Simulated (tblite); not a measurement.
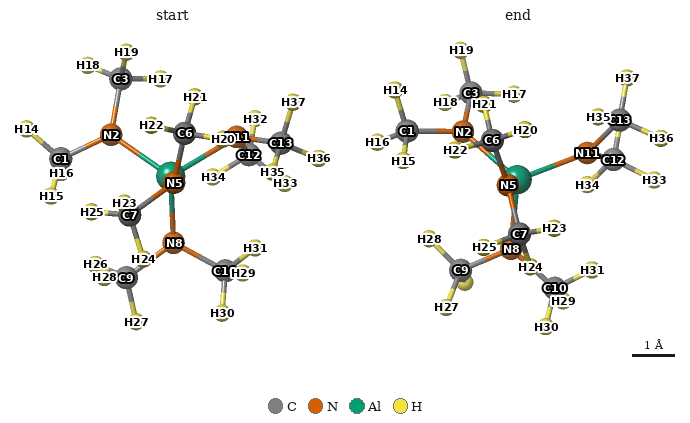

The structure of C8H24AlN4 (charge −1) before (left) and after (right) a relaxation, at one scale.

The picture is a ball-and-stick view, seen from a free direction.

Theory: GFN2-xTB geometry optimisation, gas phase (tblite 0.8.0). 

> Summarise the run.

An H atom moves most after the best rigid fit: 2.16 Å. By element the largest moves are H 2.16 Å, C 1.19 Å, N 0.43 Å, Al 0.09 Å. Some distances before and after: Al–N 1.933 → 1.865 Å, C–N 1.382 → 1.433 Å, C–H 1.135 → 1.087 Å, C–H 1.144 → 1.108 Å. Bond angles that change, for instance: Al–N–C 105.8° → 124.5°, Al–N–C 113.4° → 123.8°, Al–N–C 114.5° → 124.6°. Among other motions, groups turn about C–N by about 50°, Al–N by about 40°, C–N by about 25°. Over 286 geometry steps the energy falls by 2.158 eV. The run took 3.7 s on 2 threads of AMD EPYC 9R45 96-Core Processor, with other jobs on the host.
